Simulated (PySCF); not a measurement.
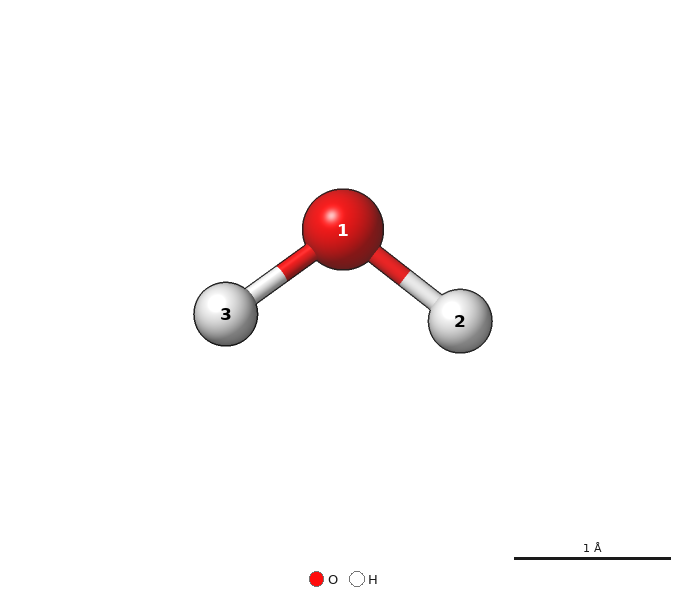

The view is orthographic, and the bar gives the scale. The geometry was computed by an optimisation with PBE0-D4/def2-TZVP. No frequency run is at hand to confirm it as a minimum.

Reconstruct the coordinates (Å) as seen: x to the right, y up, z towards the viewer, origin at the mean of the atomic positions.

```xyz
3
H2O
O    0.00   0.38  -0.09
H    0.76  -0.21  -0.05
H   -0.76  -0.17   0.14
```

Run time: the PBE0-D4/def2-TZVP relaxation behind this (3 atoms in its input) needed 5.4 s of wall time on 4 threads of virtual AMD Turin. The host was shared with other jobs, which can slow a run.
